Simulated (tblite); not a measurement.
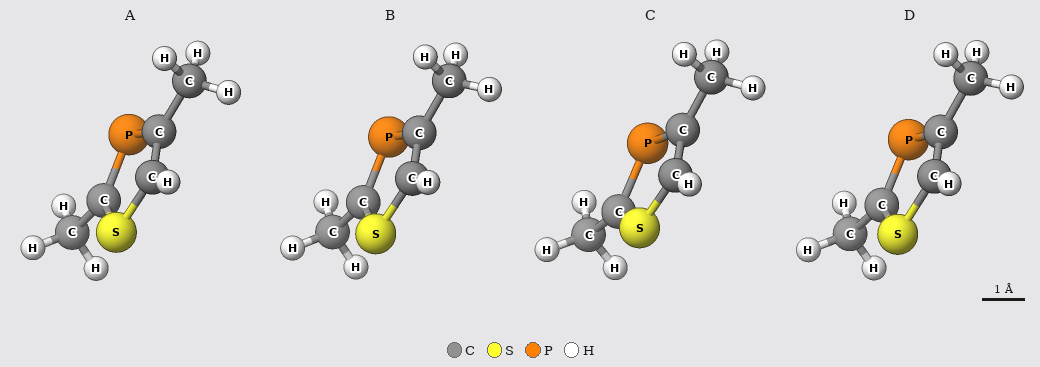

4 geometries from one relaxation of C$_{5}$H$_{7}$PS, in shuffled order. A ball-and-stick model, seen from a free direction.

Theory: tblite 0.8.0, GFN2-xTB geometry optimisation, gas phase. 

> Put them in the order of the run, from the start to the converged end.

C, D, B, A. They are steps 0, 3, 9, 40, at +1.454 eV, +0.346 eV, +0.041 eV relative to the last. The largest move after the best rigid fit is that of a C atom, 0.29 Å. Largest moves by element: C 0.29 Å, H 0.27 Å, P 0.25 Å, S 0.15 Å. Among the contacts that change: C–P 1.891 → 1.782 Å, C–P 1.788 → 1.712 Å, C–S 1.699 → 1.731 Å, C–H 1.112 → 1.089 Å. Among the angles between lasting bonds that change: S–C–C 142.0° → 118.0°, S–C–P 98.8° → 117.2°, C–S–C 113.3° → 95.1°. Over 40 geometry steps the energy falls by 1.454 eV.
